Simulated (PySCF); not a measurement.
**C$_{6}$H$_{12}$O$_{2}$Si: density, localisation and related maps**

```csv
atom,x (Å),y (Å),z (Å)
C,-3.3548,0.6459,-0.4104
C,-2.1345,-0.2484,-0.2571
O,-1.1187,0.4877,0.3827
C,0.0459,-0.2555,0.6846
C,0.8880,0.5495,1.6359
C,2.2077,0.5084,1.4962
Si,2.7031,-0.5582,0.0294
O,3.7769,0.0659,-1.0247
C,0.8883,-0.6277,-0.5476
H,-4.1556,0.1029,-0.9050
H,-3.6969,0.9761,0.5665
H,-3.0975,1.5213,-1.0002
H,-2.3846,-1.1385,0.3444
H,-1.7956,-0.5948,-1.2451
H,-0.2542,-1.1850,1.2068
H,0.3588,1.1101,2.3922
H,2.8585,1.0383,2.1739
H,3.3186,-1.8469,0.3158
H,3.6590,0.9303,-1.4115
H,0.7001,0.1230,-1.3174
H,0.5784,-1.5874,-0.9552
```

Geometry: GFN2-xTB.

Theory: PBE0/pcSseg-1, SCF density, gas phase, non-relativistic (PySCF).

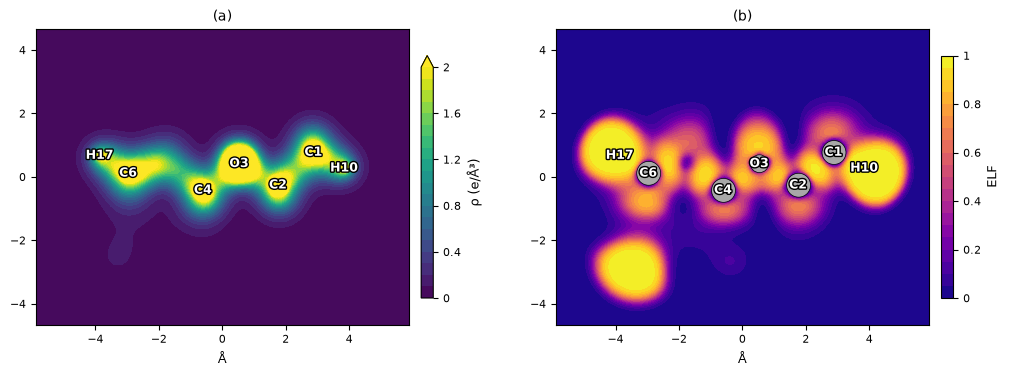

Figure 1. (a) total electron density; (b) ELF on the plane of atoms C1, C2 and O3. Grey discs cover the atomic cores in the ELF map.

Describe what can be read from this map.

Answer. The section cuts through C, O and H sites. C–O (1.41 Å): the density is about 2.1 e/Å³ at the midpoint, with its minimum of 1.8 e/Å³ about 0.5 Å from C; the ELF peaks at about 0.90 between the atoms, as expected for a polar covalent bond. C–C (1.52 Å): the density is about 1.7 e/Å³ at the midpoint; the ELF peaks at about 0.95 between the atoms; a shared electron pair. C–H (1.08 Å): ρ is about 2 e/Å³ halfway; the ELF climbs to about 1 towards the hydrogen, as it does in any bond to H; an ordinary covalent bond to hydrogen. The ELF also peaks beside O3, away from the bonds: lone-pair regions.

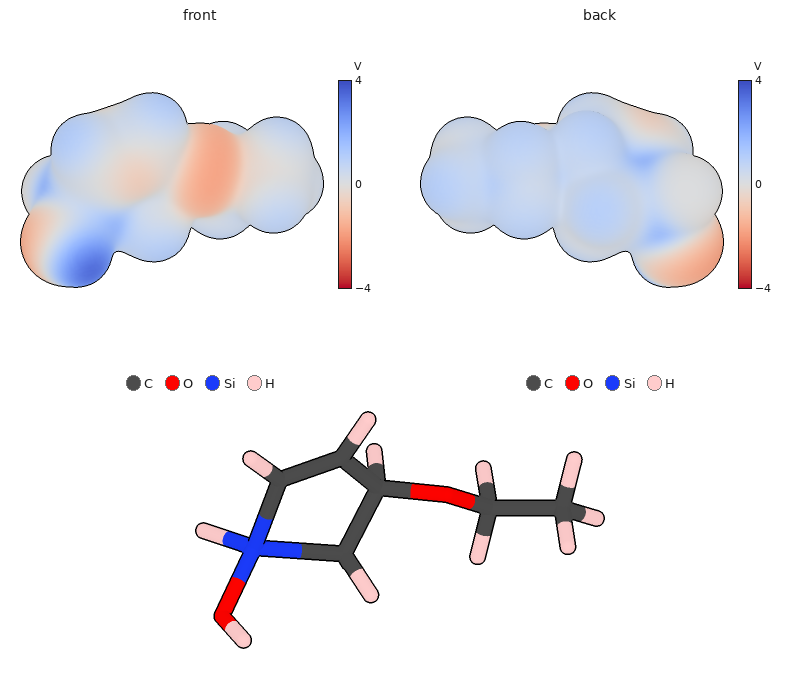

Figure 2. The molecular electrostatic potential painted on the density surface at 0.004 e/bohr³, seen from the front and from behind; the colour scale runs from red (negative) to blue (positive). The bare structure is drawn below in the same view.

Where is the surface potential most negative and most positive?

Answer. The most negative region (about −1.7 V, or −39 kcal/mol for a unit charge) lies over O3 and O8, the most positive (about +3.1 V, or +71 kcal/mol for a unit charge) over H19.

Timing: the PBE0/pcSseg-1 NMR shielding run behind this (21 atoms in its input) took 1.7 min of wall time on one thread of Arm Neoverse N1, with a peak memory of 1 GiB. The host was shared with other jobs.
